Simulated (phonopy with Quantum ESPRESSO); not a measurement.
# How the atoms of MoTe₂ vibrate

A single layer of MoTe₂ with a hexagonal cell, 3.7 Å from its lowest to its highest nuclei. The arrows show how the atoms move in three of the vibrations at the zone centre; half a period later all arrows turn round. Modes computed with LDA in Quantum ESPRESSO and phonopy from the forces in 1 × 1 × 1 supercells with displaced atoms (12 × 12 × 1 k-points for the unit cell).

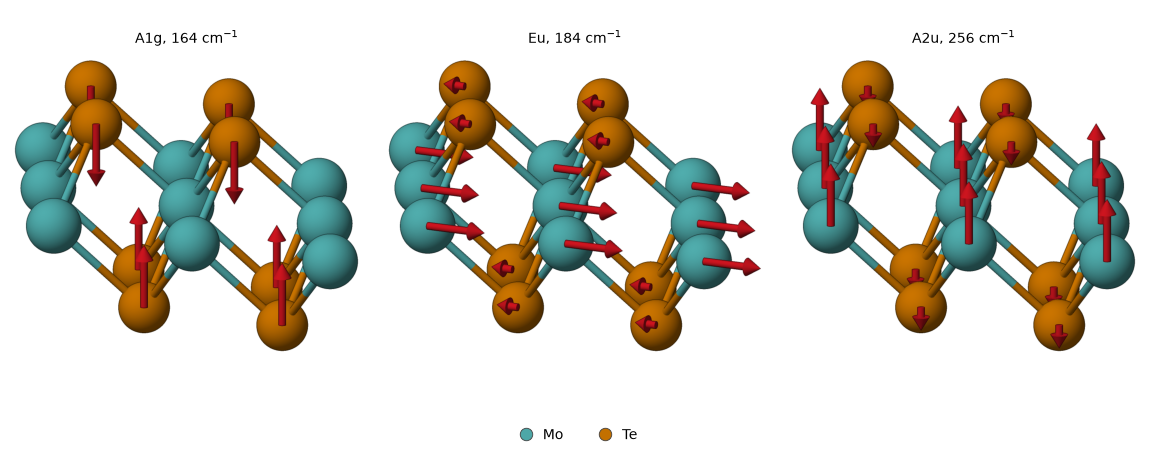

The A1g mode at 164 cm⁻¹: only Te atoms move. The Eu mode at 184 cm⁻¹ is twofold, so the motion can also point elsewhere; in it Mo has 73 % of the kinetic energy. The A2u mode at 256 cm⁻¹: Mo has 73 % of the kinetic energy.

The run (Quantum ESPRESSO, forces on displaced supercells, LDA, Te2Mo, 3 atoms, k-mesh 12×12×1, supercell 1×1×1) took 4.1 min on 2 threads of Arm Neoverse V2, shared host.

[This study's Quantum ESPRESSO runs used version 7.5.]
